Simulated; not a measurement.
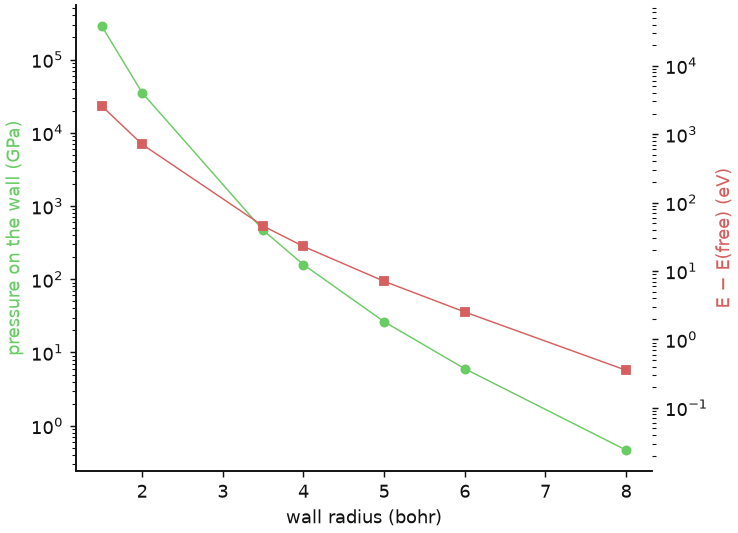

Atomic californium (Cf) in the configuration [Rn] 5f10 7s2 (high spin). It is put inside a hard spherical wall of varying radius. Theory: scalar-relativistic Kohn-Sham, PBEsol, spin-polarised, spherical densities, finite nucleus (computed with the in-house radial solver). The plot shows the pressure on the wall (left axis) and the energy above the free species (right axis).

Q: Read the pressure and the energy cost of confinement.

A: The pressure grows from 0.46 GPa at 8 bohr through 160 GPa at 4 bohr to 290000 GPa at 1.5 bohr, and the energy above the free species from 0.354 eV through 22.8 eV to 2571 eV. The pressure is −dE/dV with V = 4πR³/3.

Run times: 8 timed runs behind this took 0.38 to 0.51 s of wall time each (median 0.43 s), on one thread (processor not recorded).
